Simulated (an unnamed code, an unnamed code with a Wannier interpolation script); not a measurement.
**La2O3 (P-3m1): quasiparticle bands by Wannier interpolation**

G0W0 gives levels on a mesh alone; what do the bands of La2O3 (P-3m1) look like between the points?

Calculated with the unnamed code; LDA, Wannier functions and G0W0, plane waves, PAW.

### Step 1. The structure

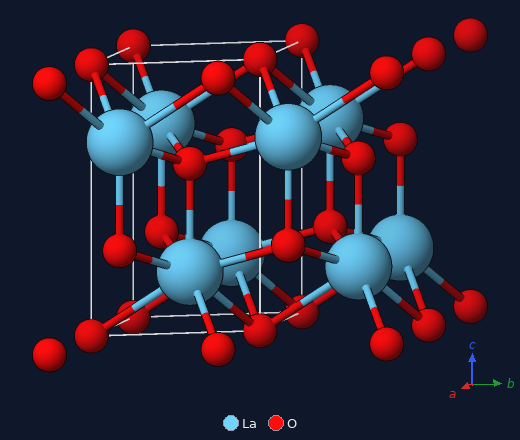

The starting structure, seen slightly off an axis (lanthanum blue, oxygen red). 2×2×1 cells are drawn. Bonds to atoms that aren't drawn are left out. Some periodic images of atoms are drawn too.

The cell and positions are those that the Materials Project relaxed with its own functionals (PBE, PBE+U or r2SCAN), kept fixed. Spin-orbit coupling is left out unless a step names it. The default PAW set here is soft_2. Its files were made with PBE.

### Step 2. LDA bands

The cheap functional maps the bands first; the places of the edges decide which points the dearer methods must see.

This step: DFT, LDA, plane waves, PAW.

File input.yaml:

```yaml
crystal:
  lattice:
    - [3.930777878, 0.0, 0.0]
    - [-1.965388939, 3.404153499, 0.0]
    - [0.0, 0.0, 6.11195352]
  atoms:
    - { symbol: La, position: [0.66666667, 0.33333333, 0.75376432] }
    - { symbol: La, position: [0.33333333, 0.66666667, 0.24623568] }
    - { symbol: O, position: [0.66666667, 0.33333333, 0.35410935] }
    - { symbol: O, position: [0.33333333, 0.66666667, 0.64589065] }
    - { symbol: O, position: [0.0, 0.0, 0.0] }
kpoints:
  mp_grid: { grid: [6, 6, 4] }
  band_path:
    path:
      - [[0.0, 0.0, 0.0], [0.5, 0.0, 0.0], [0.33333333, 0.33333333, 0.0], [0.0, 0.0, 0.0], [0.0, 0.0, 0.5], [0.5, 0.0, 0.5], [0.33333333, 0.33333333, 0.5], [0.0, 0.0, 0.5]]
      - [[0.5, 0.0, 0.5], [0.5, 0.0, 0.0]]
      - [[0.33333333, 0.33333333, 0.5], [0.33333333, 0.33333333, 0.0]]
    npoints: 10
hamiltonian:
  xc: lda
scf:
  occupations: { method: fermi_dirac, width: 0.02 }
  n_extra_bands: 43
output:
  eigenvalues: true
  fatbands: true
  write_density: true
  write_potential: true
  elf: true
  volumetric_format: npy
```

The run is started by

```bash
> dft run input.yaml --threads 4 --pin off --max-ram 18432MiB --backend cpu --events-out ev --progress --plain --runs-dir out
```

Numbers of over 12 decimals in the logs are rounded to 6 here.

Output:

```text
La: projections on atomic orbitals take those of the free atom [Kr 4d10] 4f0 5s2 5p6 5d1 6s2, of charge +0.00 (hamiltonian.pseudopotentials.projection_atoms); the dataset's partial waves leave at most 1.9e-5 of an orbital's norm unspanned inside its sphere
scf.n_extra_bands = 43 over 20 filled bands (N_el = 40.0): the run solves 63 bands
Engine: dft, aarch64-unknown-linux-gnu
Pseudopotentials: kind: paw
Pseudopotential: La, paw, valence charge 11, recommended cutoff 420 eV (normal), La.paw
Pseudopotential: O, paw, valence charge 6, recommended cutoff 420 eV (normal), O.paw
Functional definition: SPW92
  exchange = slater_x
  correlation = pw_c
Crystal: 5 atoms, lattice volume = 81.784 Å³
Basis set: ecut = 420 eV, 1641 PW (Γ)
Bands: 63, of which v1, the nominal top of the filled ones, is band 20 counted from 1 (19 counted from 0)
Symmetry: 12 space group operations
Space group: P-3m1 (ITA 164), of the structure as read, at distance tolerance 4.3e-5 Å
k-points: 24 of 144
Non-local potential: La, projectors of the file, l = 0: 3, l = 1: 2, l = 2: 2, l = 3: 3
Non-local potential: O, projectors of the file, l = 0: 2, l = 1: 2, l = 2: 1
PAW form: soft (Blöchl's): semilocal exchange-correlation on the pseudo side does not see the compensation charge
PAW frozen core: La, regenerated for the run's functional, and the local potential with it (the file was generated under x = pbe(κ = 0.804, μ = 0.219515), c = pbe(β = 0.066725))
PAW frozen core: O, regenerated for the run's functional, and the local potential with it (the file was generated under x = pbe(κ = 0.804, μ = 0.219515), c = pbe(β = 0.066725))
PAW one-centre angular grid: La, 590 points (default); XC on 64 Gauss nodes
PAW one-centre angular grid: O, 110 points (default); XC on 64 Gauss nodes
Initial density: superposition of atomic densities (neutral atoms: chi_scale 0, normalization atom), corrected by the library's trained network
Initial wavefunctions: pseudopotential atomic-orbital guess
Functional: x = slater, c = lda
SCF iter   1: F=—  HF=-13827.929800 eV  |F-HF|=—  |Δ(HF+E_count)|=         —  Δρ=1.61e-2  dr2=2.11e-1  ethr=1.77e-3  ⟨swp⟩=5.0  Hψ=5751  notcnv=0  defer=464
preconditioner: auto → Resta (q_TF=auto, 2.422 Å⁻¹)  ε∞=2.6  [insulator: Δε(μ)=3.556 eV  Ē_g=19.521 eV  σ=0.020 eV  W_gap=1.00  n_scr=22 (ndim 8)  ℏωp=24.6 eV  f_vac=0.023  D(μ)=0.00/eV (n_scr^D=0)  ε∞_Penn≈2.6]
SCF iter   2: F=—  HF=-13827.899185 eV  |F-HF|=—  |Δ(HF+E_count)|=   3.06e-2  Δρ=9.65e-3  dr2=5.57e-2  ethr=5.29e-4  ⟨swp⟩=2.9  Hψ=2248  notcnv=0  defer=914
SCF iter   3: F=—  HF=-13827.886563 eV  |F-HF|=—  |Δ(HF+E_count)|=   1.26e-2  Δρ=2.11e-3  dr2=1.97e-3  ethr=1.39e-4  ⟨swp⟩=2.1  Hψ=948  notcnv=0  defer=914
SCF iter   4: F=—  HF=-13827.886392 eV  |F-HF|=—  |Δ(HF+E_count)|=   1.71e-4  Δρ=1.35e-3  dr2=1.45e-3  ethr=4.93e-6  ⟨swp⟩=2.0  Hψ=1097  notcnv=0  defer=914
SCF iter   5: F=—  HF=-13827.886111 eV  |F-HF|=—  |Δ(HF+E_count)|=   2.81e-4  Δρ=1.43e-4  dr2=1.59e-5  ethr=3.63e-6  ⟨swp⟩=2.0  Hψ=811  notcnv=0  defer=914
SCF iter   6: F=—  HF=-13827.886114 eV  |F-HF|=—  |Δ(HF+E_count)|=   2.87e-6  Δρ=5.19e-5  dr2=2.05e-6  ethr=3.97e-8  ⟨swp⟩=2.8  Hψ=1950  notcnv=0  defer=914
SCF iter   7: F=-13827.886114 eV  HF=-13827.886114 eV  |F-HF|=1.50e-8  |Δ(HF+E_count)|=   8.48e-8  Δρ=8.06e-6  dr2=3.79e-8  ethr=2.50e-10  ⟨swp⟩=10.5  Hψ=9622  notcnv=0
SCF 1 converged in 7 iterations: F = -13827.886114 eV  dr2 = 3.79e-8
[...]
NSCF: frozen V_eff on 93 k-points
SCF converged after 7 iterations
Free energy (F): -13827.886114 eV
Harris-Foulkes:  -13827.886114 eV  (|F-HF|=1.50e-8)
Internal energy: -13827.886114 eV  (E = F + TS)
E sigma→0 (E₀):  -13827.886114 eV
Fermi energy:    11.192640 eV
--- Per-component energies (eV) ---
  E_band       = -18.818261
  E_kinetic    = 907.396474
  E_local      = -1537.233976  (includes V_loc(G=0)·N_el)
  E_nonlocal   = 349.756569
  E_hartree    = 542.184630
  E_xc         = -496.557516
  E_vxc        = -577.548545  (∫ρ·V_xc dr)
  E_paw        = -10929.933361  (= ΣΔE_a)
  E_vpaw       = -245.564350  (= ΣTr[D̂ρ^β])
  E_aug_tail   = 0.007316  (compensation charges beyond the density's cutoff)
  E_ewald      = -2664.442448
  E_core_change = 0.936197  (= ΣΔE_core)
  E_smearing   = -0.000000  (= −TS)
  E_closure    = -0.000000  (closes the sum)
  Σ components = -13827.886114   (vs F -13827.886114, Δ=0.00e0)
--- Band table (eV; the first three rows and the last of 24) ---
  k-point 0: bands = [... 16 lower, 7.6130, 8.9238, 8.9238, 9.1941, 13.4488, 13.8237, 13.8237, 14.3511, ... 39 higher]
  k-point 1: bands = [... 16 lower, 7.9938, 8.8841, 8.9705, 8.9705, 13.6169, 13.8899, 13.8899, 14.3916, ... 39 higher]
  k-point 2: bands = [... 16 lower, 8.2891, 8.4905, 9.0235, 9.0235, 13.8736, 13.9504, 13.9504, 14.1694, ... 39 higher]
  k-point 23: bands = [... 16 lower, 8.7315, 9.0370, 9.0370, 9.1115, 13.4414, 14.0688, 14.1390, 14.1390, ... 39 higher]
```

It took 7.2 s on 4 threads of Arm Neoverse V1, shared host; peak memory 0.54 GiB.

This step gave:

| Quantity | Value |
| --- | --- |
| filled bands | 20 |
| gap | 3.733 eV |
| valence top at | L |
| conduction bottom at | K |
| least direct gap | 3.824 eV |

The gap is indirect, with the least direct gap 0.09 eV higher.

Electronic bands along the path, in eV, zero at the top of the highest nominally filled band:

```tsv
point	band 17	band 18	band 19	band 20	band 21	band 22	band 23	band 24
Γ	-1.70	-0.39	-0.39	-0.12	4.13	4.51	4.51	5.03
M	-0.73	-0.64	-0.42	-0.30	3.75	4.59	5.06	5.10
K	-0.84	-0.84	-0.81	-0.09	3.73	4.64	4.64	4.89
Γ	-1.70	-0.39	-0.39	-0.12	4.13	4.51	4.51	5.03
A	-1.03	-0.83	-0.29	-0.29	4.56	4.63	4.63	4.85
L	-0.96	-0.73	-0.36	0.00	4.30	4.49	4.94	5.09
H	-0.59	-0.28	-0.28	-0.21	4.12	4.75	4.82	4.82
A	-1.03	-0.83	-0.29	-0.29	4.56	4.63	4.63	4.85
jump to L	-0.96	-0.73	-0.36	0.00	4.30	4.49	4.94	5.09
M	-0.73	-0.64	-0.42	-0.30	3.75	4.59	5.06	5.10
jump to H	-0.59	-0.28	-0.28	-0.21	4.12	4.75	4.82	4.82
K	-0.84	-0.84	-0.81	-0.09	3.73	4.64	4.64	4.89
```

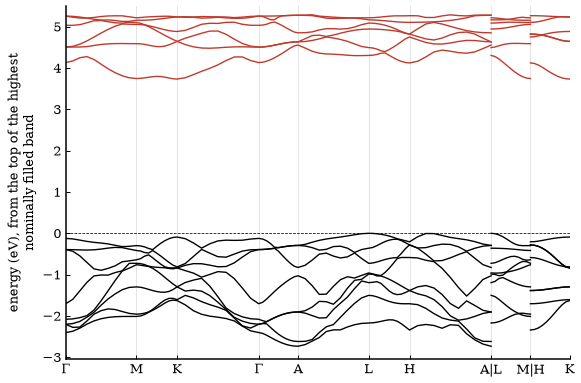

Electronic bands along the path; lines of filled and empty bands in two colours.

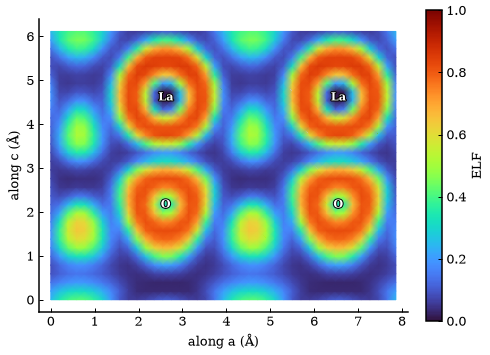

ELF in the ac plane at fractional y = 0.333, with atoms of La and O within 0.2 Å of it. It is the smooth field of the valence electrons, not physical close to the nuclei.

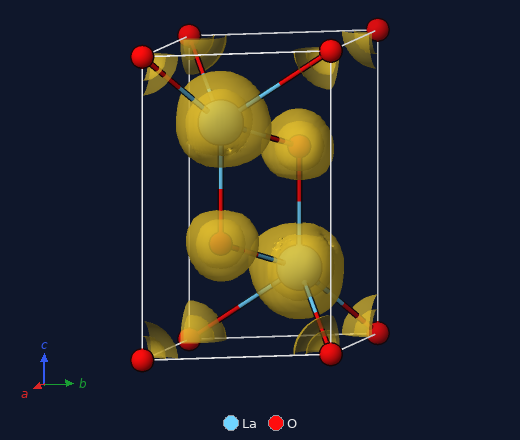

Surface of ELF = 0.8. Bonds to atoms that aren't drawn are left out.

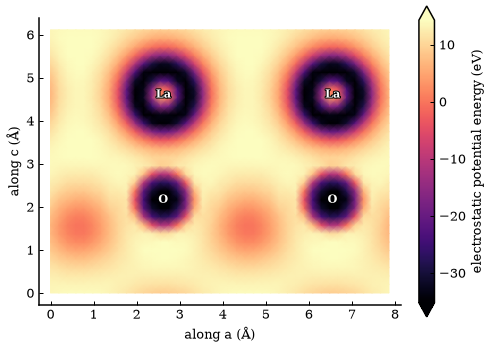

Electrostatic potential energy in the ac plane at fractional y = 0.333, with atoms of La and O within 0.2 Å of it. With pseudopotentials it is smooth inside the atoms' cores, unlike the true potential.

### Step 3. Wannier functions (La:4f O:2p) on 12×12×8

Localised functions give a small Hamiltonian that interpolates between mesh points at no cost.

This step: maximally localised Wannier functions, LDA, plane waves, PAW.

input.yaml, the sections that differ from step 2:

```yaml
kpoints:
  mp_grid: { grid: [6, 6, 4] }
scf:
  occupations: { method: fixed }
  n_extra_bands: 43
output:
  wannier:
    kmesh: [12, 12, 8]
    projections: [{ species: La, l: f, shell: 4 }, { species: O, l: p, shell: 2 }]
    minimise: true
    write_hr: true
    seedname: w
    conv_tol: 1.0e-07
    max_iter: 4000
    disentanglement:
      window: [6.12, 17.75]
      frozen_window: [6.12, 14.75]
      conv_tol: 1.0e-08
# crystal, hamiltonian: as in step 2
```

Output:

```text
[...]
Crystal: 5 atoms, lattice volume = 81.784 Å³
Basis set: ecut = 420 eV, 1641 PW (Γ)
Bands: 63, of which v1, the nominal top of the filled ones, is band 20 counted from 1 (19 counted from 0)
Symmetry: 12 space group operations
[...]
k-points: 24 of 144
[...]
SCF iter   1: F=—  HF=-13827.930539 eV  |F-HF|=—  |Δ(HF+E_count)|=         —  Δρ=1.61e-2  dr2=2.12e-1  ethr=1.77e-3  ⟨swp⟩=4.0  Hψ=4694  notcnv=0  defer=932
[...]
SCF iter   7: F=-13827.886114 eV  HF=-13827.886114 eV  |F-HF|=1.47e-8  |Δ(HF+E_count)|=   3.85e-9  Δρ=7.72e-6  dr2=3.87e-8  ethr=2.50e-10  ⟨swp⟩=11.5  Hψ=10973  notcnv=0
SCF 1 converged in 7 iterations: F = -13827.886114 eV  dr2 = 3.87e-8
[...]
NSCF: frozen V_eff on 134 k-points
the Wannier pass solved 134 of the 1152 points of its mesh, and has the states at the others by symmetry: states obtained by the crystal's operations at points that were solved too leave a residual of 3.34e-13 eV (read by the count's bands and the next), within 1.11e-5 eV
SCF converged after 7 iterations
Free energy (F): -13827.886114 eV
[...]
Internal energy: -13827.886114 eV  (E = F + TS)
E sigma→0 (E₀):  -13827.886114 eV
Fermi energy:    9.317330 eV
[...]
--- Band table (eV; the first three rows and the last of 24) ---
  k-point 0: bands = [... 16 lower, 7.6129, 8.9238, 8.9238, 9.1941, 13.4488, 13.8237, 13.8237, 14.3511, ... 39 higher]
  k-point 1: bands = [... 16 lower, 7.9938, 8.8841, 8.9705, 8.9705, 13.6169, 13.8899, 13.8899, 14.3916, ... 39 higher]
  k-point 2: bands = [... 16 lower, 8.2891, 8.4905, 9.0235, 9.0235, 13.8735, 13.9504, 13.9504, 14.1694, ... 39 higher]
  k-point 23: bands = [... 16 lower, 8.7315, 9.0370, 9.0370, 9.1115, 13.4414, 14.0688, 14.1390, 14.1390, ... 39 higher]
Wannier search: line search 1 of at most 4000: gauge-dependent spread (as the search counts it) 8.7265391 Å², largest recent change 2.5e0 Å² and fall left 1.1e-2 Å² against conv_tol 1.0e-7 Å², 0 stops escaped
WARN: <dir> 492 periodic images of 492 elements of H(R) lie 4.88e-4 to 1.95e-3 Å beyond their element's nearest image, near the 9.77e-4 Å window within which an element is shared among its images; whether they share it moves the interpolated H(k) by 1.2e-3 eV (Frobenius norm, root mean square over the Brillouin zone); at the model's own mesh points H(k) does not change
```

It took 54 s on 4 threads; peak memory 2.5 GiB.

Numbers from this step:

```
gauge-invariant spread     : 42.00 Å²
diagonal spread            : 0.4523 Å²
off-diagonal spread        : 7.509 Å²
total spread               : 49.96 Å²
least projectability       : 0.07447
localisation steps         : 52
disentanglement steps      : 314
r.m.s. interpolation error : 7.49e-4 eV
r.m.s. error near the gap  : 8.19e-4 eV
```

Near the gap the model misses directly solved bands by 0.8 meV r.m.s. and by 10 meV at most in the window tested. This tests the starting bands, not the corrections carried with them.

Wannier functions, by row:

```tsv
function	x (Å)	y (Å)	z (Å)	spread (Å²)	nearest atom	distance (Å)
1	1.755	1.256	4.931	2.943	La1	0.405
2	2.176	1.256	4.931	2.943	La1	0.405
3	1.965	0.892	4.931	2.943	La1	0.405
4	1.758	1.015	4.492	2.675	La1	0.265
5	2.173	1.015	4.493	2.676	La1	0.265
6	1.966	1.135	4.608	1.115	La1	0.002
7	1.965	1.374	4.493	2.676	La1	0.265
8	-0.21	2.148	1.181	2.943	La2	0.405
9	0.21	2.148	1.181	2.943	La2	0.405
10	0	2.512	1.181	2.943	La2	0.405
11	0.207	2.389	1.62	2.675	La2	0.265
12	-0.207	2.389	1.619	2.676	La2	0.265
13	0	2.269	1.503	1.115	La2	0.002
14	0	2.03	1.619	2.676	La2	0.265
15	1.983	1.145	2.276	1.574	O3	0.114
16	1.91	1.209	2.113	1.627	O3	0.106
17	2.002	1.049	2.113	1.627	O3	0.106
18	-0.018	2.259	3.835	1.574	O4	0.114
19	0.056	2.195	3.999	1.627	O4	0.106
20	-0.037	2.355	3.999	1.627	O4	0.106
21	0	0	0	1.454	O5	0
22	0	0	0	1.454	O5	0
23	0	0	0	1.454	O5	0
```

Frozen up to 5.43 eV; above it the model need not follow the bands. The electronic bands at the labelled points (eV, zero at the valence-band top):

(Unchanged from step 2.)

The same for Kohn-Sham, solved directly:

(Unchanged from step 2.)

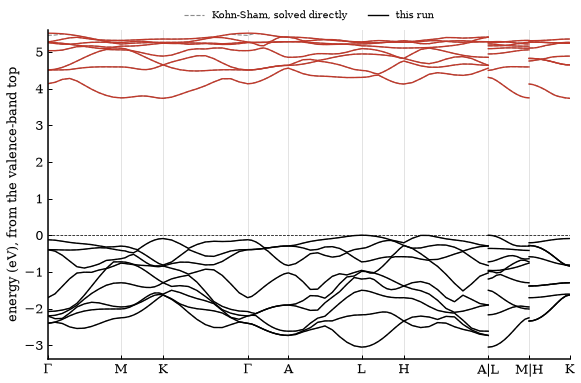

Electronic bands along the path; lines of filled and empty bands in two colours; dashed: Kohn-Sham, solved directly.

(Part 1 of 2 ends here.)

[Paths, hosts, dates, memory and timing lines, banners, echoed tables and standing remarks are left out of the program output.]

[Logs are printed without paths, hosts, clocks, repeated set-up lines and the standing remarks that a program may print on its own settings, such as how far it seeks lower states.]

[Runs of the session that timed out or met a known fault of the program may be left out.]

[Hosts, paths, dates, database ids (printed as entryN), source tags and the programs' standing remarks are cut or masked in the printed files.]
